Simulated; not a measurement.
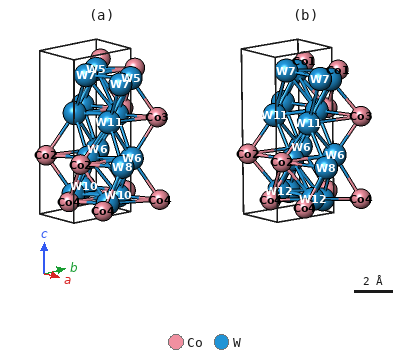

The structure of solid CoW2 (a generated structure, set up in P1) (coarse preliminary run) before (left) and after (right) a relaxation, at one scale.

Style: ball-and-stick. Shown: the cell of the calculation, repeated 2 × 1 × 1 with one cell outlined, slightly off an axis.

Method: DFT PBE, scalar-relativistic, plane waves, PAW.

Input file:
```yaml
crystal:
  lattice:
    - [0.0439299525, 4.5216155371, -0.0016296196]
    - [4.2467485547, -2.2198461338, -0.0865716788]
    - [0.1803003524, 0.0031351265, -8.7548929584]
  atoms:
    - { symbol: Co, position: [0.1536816056, -0.019221344, 0.8897994342] }
    - { symbol: Co, position: [0.1672393467, 0.0152305301, 0.3674274059] }
    - { symbol: Co, position: [0.808806006, -0.0168886597, 0.6255947733] }
    - { symbol: Co, position: [0.84791625, 0.0036678516, 0.120865647] }
    - { symbol: W, position: [0.5276745953, 0.6795930091, 0.8701162384] }
    - { symbol: W, position: [0.5413871304, 0.6929262751, 0.3786963498] }
    - { symbol: W, position: [0.8412420583, 0.3084808358, 0.8753098308] }
    - { symbol: W, position: [0.8715654789, 0.3273490049, 0.3708766048] }
    - { symbol: W, position: [0.135184171, 0.6782670252, 0.6252277261] }
    - { symbol: W, position: [0.1593256358, 0.6874206843, 0.1296681268] }
    - { symbol: W, position: [0.4771743271, 0.3300653949, 0.6213589675] }
    - { symbol: W, position: [0.4688033948, 0.3131093927, 0.1250588954] }
basis:
  ecutwfc: 420
kpoints:
  mp_grid: { grid: [6, 6, 4] }
hamiltonian:
  xc: pbe
scf:
  occupations: { method: gaussian, width: 0.2 }
  lower_state_search: "off"
output:
  forces: true
  stress: true
  eigenvalues: true
relax:
  adjacent_minimum: "off"
  f_tol: 0.025
  max_steps: 60
  cell: { stress_tol: 0.25 }
```

Command:
```bash
dft run input.yaml --threads 4 --pin off --max-ram 8192MiB --backend cpu --events-out ev --progress --plain --runs-dir out
```

**What changed between the two?**

The run was cut off at its time limit before the relaxation converged, so the last structure is only a point on the way. The atom that moves furthest relative to the cell is W12 (0.25 Å along [0 2 1]). Largest moves by element: W 0.25 Å, Co 0.18 Å. The volume changes by +2.6 %, with a 4.522 → 4.581 Å (+1.3 %), b 4.793 → 4.849 Å (+1.2 %), c 8.757 → 8.874 Å (+1.3 %), α 87.9° → 90.6°, β 89.9° → 88.6°, γ 117.0° → 118.4°. Among the contacts that change: W6–W10 2.777 → 3.106 Å, W7–W11 2.795 → 3.108 Å, Co1–W12 2.644 → 2.891 Å, Co3–W11 2.791 → 3.035 Å. Within 0.06 Å the space group is P1 at the start and C2/c at the end; at a tighter tolerance it can be lower. Over 5 accepted moves (6 points after the start) the energy falls by 65.9 meV per atom. The largest force component goes from 1.1 to 0.096 eV/Å. Pressure: 7.87 GPa at the start and −0.32 GPa at the end. The line search rejected the trial step at point 5 of the run, counted from 0.

Limits of the set-up: an element that often carries a moment was run without spin polarisation.

Timing: the PBE cell relaxation behind this (12 atoms in its input) was stopped at its time limit after 9.7 min of wall time on 4 threads of Intel Xeon at 2.5 GHz (Skylake/Cascade Lake), with a peak memory of 1.4 GiB. The host was shared, and the program was a development build.
